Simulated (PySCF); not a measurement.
**C$_{7}$H$_{9}$O$_{2}$PS: density, localisation and related maps**

Input file:

```
{"job": {"kind": "nmr", "xc": "PBE0", "basis": "pcSseg-1"}, "charge": 0, "multiplicity": 1}
C     -3.401831    -1.313890    -0.435948
O     -1.997307    -1.141296    -0.356477
C     -1.571795     0.120526    -0.147515
O     -2.320115     1.061533    -0.031859
C     -0.114761     0.172228    -0.084201
S      0.733646    -1.323330    -0.281525
C      2.303037    -0.629525    -0.114775
C      3.485190    -1.534606    -0.209081
P      2.404043     1.066279     0.149749
C      0.645444     1.295573     0.117612
C      0.052250     2.652616     0.303729
H     -3.876033    -0.989562     0.493133
H     -3.569245    -2.374967    -0.602249
H     -3.809109    -0.725103    -1.260990
H      3.443593    -2.304893     0.561217
H      4.402765    -0.963466    -0.084994
H      3.511282    -2.035384    -1.177065
H      0.837496     3.392011     0.447008
H     -0.614454     2.660290     1.164718
H     -0.549247     2.925645    -0.562008
```

Command:

```sh
OMP_NUM_THREADS=1 python probes_run.py task.json out
```

Geometry: GFN2-xTB.

The calculation used PySCF, PBE0/pcSseg-1, SCF density, gas phase, non-relativistic.

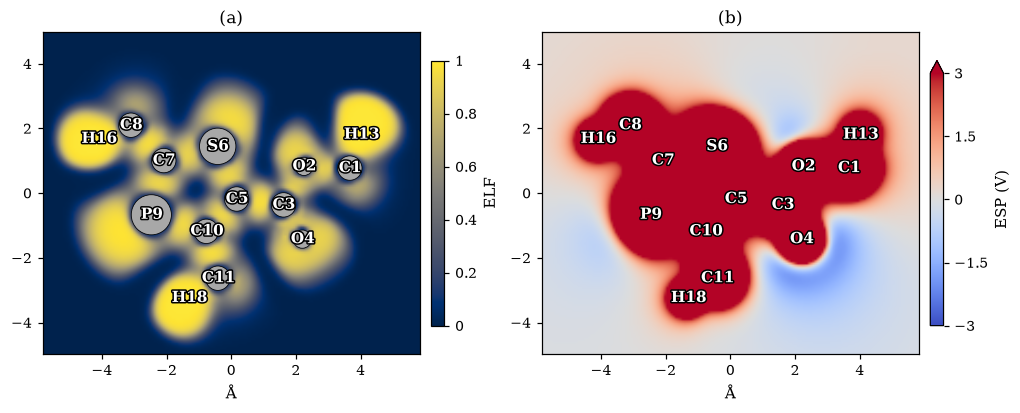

Figure 1. (a) ELF; (b) electrostatic potential on the plane of atoms O2, C3 and C5. Grey discs cover the atomic cores in the ELF map.

> Read the bonding off the picture.

The section cuts through C, O, S, P and H sites. C–O (1.21 Å): the ELF peaks at about 0.85 between the atoms (a short, multiple covalent bond). C–C (1.37 Å): the ELF peaks at about 0.95 between the atoms; a covalent bond. C–P (1.72 Å): the ELF peaks at about 0.95 between the atoms, as expected for localised, covalent bonding. C–S (1.72 Å): the ELF peaks at about 0.90 between the atoms (a covalent bond). C–H (1.09 Å): the ELF climbs to about 1 towards the hydrogen, as it does in any bond to H: a covalent bond by its length. The ELF also peaks beside O4, P9, O2 and S6, away from the bonds: lone-pair regions. In this plane, outside the dense part of the molecule, the potential is most negative (−1.9 V) near O4.

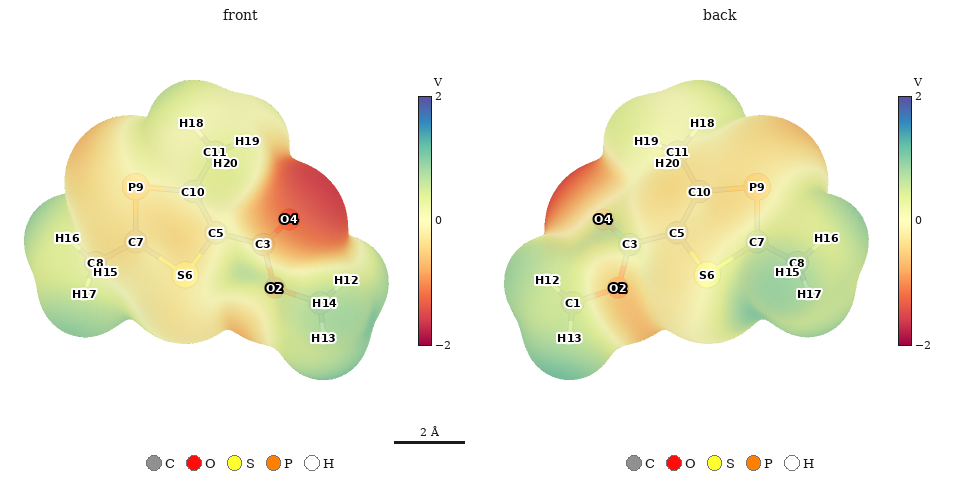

Figure 2. The molecular electrostatic potential painted on the density surface at 0.002 e/bohr³, seen from the front and from behind; red is negative and blue positive.

> Where is the surface potential most negative and most positive?

The most negative region (about −1.5 V) lies over O4, the most positive (about +1.0 V) over C1, S6 and H13. O4 is a likely acceptor of a hydrogen bond.

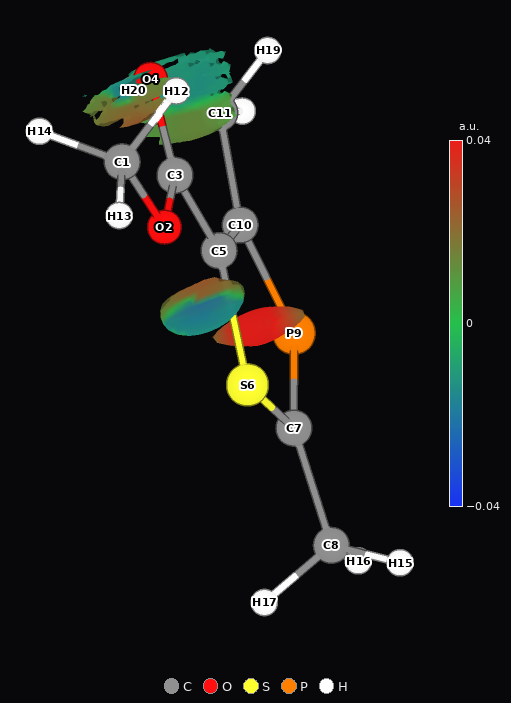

Figure 3. Non-covalent interaction (NCI) plot: the surface where the reduced density gradient is 0.5, for densities under 0.05 a.u., coloured by sign(λ₂)ρ; seen at an oblique angle.

> What holds or crowds the atoms apart from the covalent bonds?

- Between C11 and H19 on one side and O4 on the other: a weak contact, attractive (blue-green) on one side and crowded (olive to red) on the other
- Between S6 and C5 on one side and O2 and C3 on the other: a weak contact, attractive (blue-green) on one side and crowded (olive to red) on the other
- Between C1 on one side and O4 and C3 on the other: a weak contact (green)
- Inside the ring or cage of C5, S6, C7, P9 and C10: steric crowding (red)

Timing: the PBE0/pcSseg-1 NMR shielding run behind this (20 atoms in its input) took 74 s (wall time) on one thread of Arm Neoverse V1, with a peak memory of 1.1 GiB. The host was shared with other jobs.
